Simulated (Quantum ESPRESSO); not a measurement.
# puckered SnSe, 1 layer: electron bands

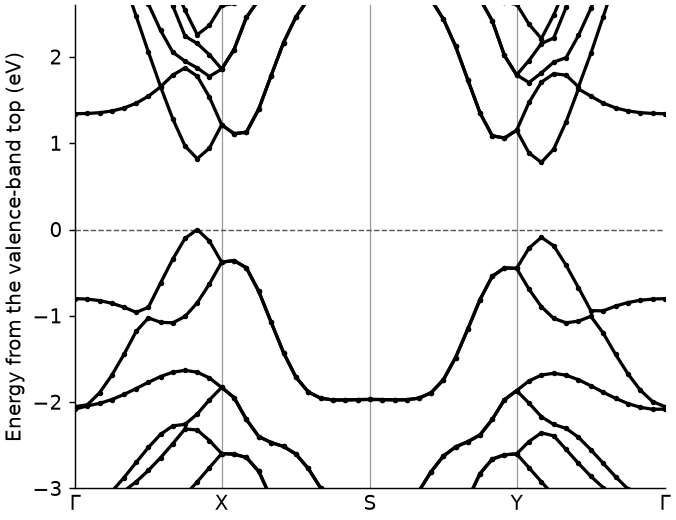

Puckered SnSe, 1 layer, a = 4.320 Å and b = 4.263 Å in the plane. These bands were computed with PBE in Quantum ESPRESSO. Dots are the computed points. Zero is the top of the valence band.

Along this path the valence-band top lies between X and Γ (about 17 % of the way from X) and the conduction-band bottom between Y and Γ (about 17 % of the way from Y). That makes an indirect gap of 0.78 eV. Vertical transitions start at 0.82 eV, between X and Γ (about 17 % of the way from X). Spin–orbit coupling is left out.

| point | highest filled (eV) | lowest empty (eV) | difference (eV) |
| --- | --- | --- | --- |
| Γ | −0.80 | 1.34 | 2.14 |
| X | −0.38 | 1.21 | 1.59 |
| S | −1.97 | 3.16 | 5.12 |
| Y | −0.45 | 1.15 | 1.60 |

Some of these levels lie outside the frame of the plot.

Wall times in the study that this comes from, which may hold more runs than are used here (Quantum ESPRESSO's pw.x, PBE, SnSe, 4 atoms, cutoff 40 Ry), all on 4 MPI ranks of Arm Neoverse V1, shared host:

| run | k-mesh | wall time |
| --- | --- | --- |
| SCF | 8×8×1 | 54 s |
| bands at fixed density | – | 93 s |

Each time is that of one step. Some steps read the files of earlier runs, which need not all be listed here.

[This study's Quantum ESPRESSO runs used version 7.5.]
